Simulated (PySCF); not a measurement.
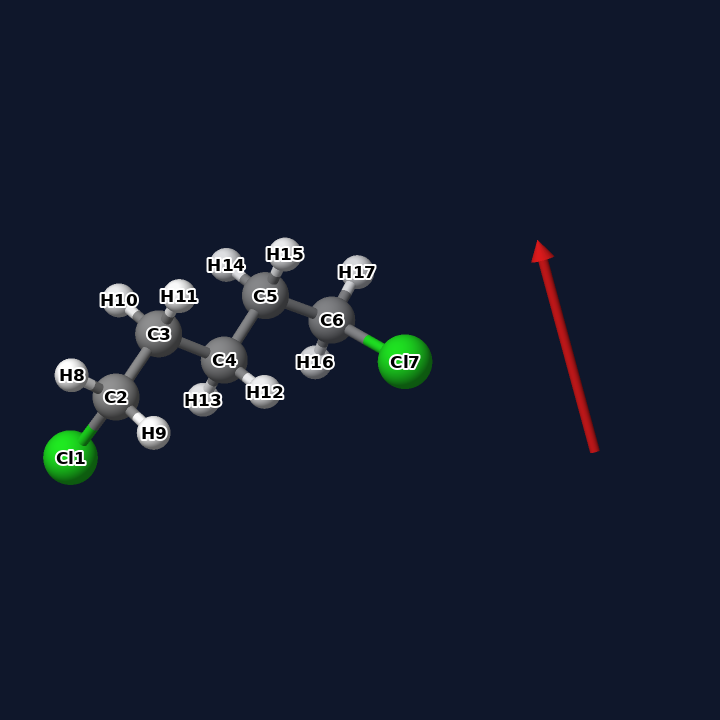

The arrow beside the molecule shows the direction of the dipole moment, from the negative to the positive end (its length means nothing). The geometry was computed by an optimisation with PBE0-D3(BJ)/def2-SVP. No frequency run is at hand to confirm it as a minimum. Properties computed with LC-wPBE/def2-SVPD, gas phase (PySCF 2.14.0).

Question: Estimate the dipole moment.

Answer: 2.32 D; it points from the side of Cl1, Cl7 to the side of H10, H11, H14, H15 (the outermost atoms at the two ends).

Timing: the TDDFT LC-wPBE/def2-SVPD run behind this (17 atoms in its input) took 5.5 min of wall time on one thread (processor not recorded).
